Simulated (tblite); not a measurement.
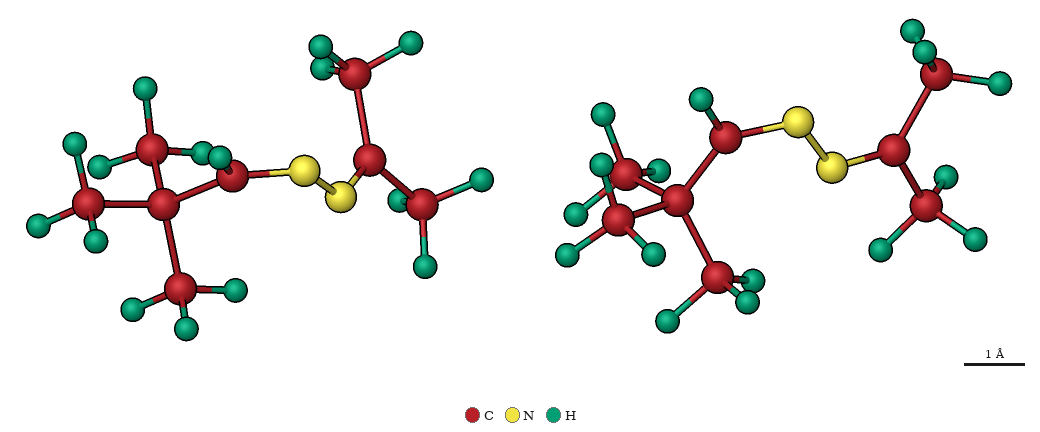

Two geometries of C8H16N2, drawn at one scale. One is the start of a relaxation, the other its converged end. A ball-and-stick model, seen at a tilt.

Theory: GFN2-xTB geometry optimisation, gas phase in tblite. 

Question: Which one is relaxed?

Answer: The left one is the relaxed one. After 124 geometry steps the energy has fallen by 1.208 eV. The largest move after the best rigid fit is that of an H atom, 1.58 Å. By element the largest moves are H 1.58 Å, C 1.14 Å, N 1.03 Å. Near-neighbour distances that change, for instance: N–N 1.364 → 1.292 Å, C–C 1.457 → 1.516 Å, C–H 1.138 → 1.088 Å, C–C 1.495 → 1.533 Å. Bond angles that change, for instance: N–N–C 117.9° → 130.4°, C–C–C 117.3° → 109.0°, C–C–H 117.4° → 110.4°. Among other motions, groups turn about N–N by about 50°, C–C by about 25°, C–C by about 20°.

Time and hardware: the GFN2-xTB geometry optimisation behind this (26 atoms in its input) took 1.9 s on one thread of Arm Neoverse N1, with a peak memory of 0.18 GiB. The host was shared with other jobs.
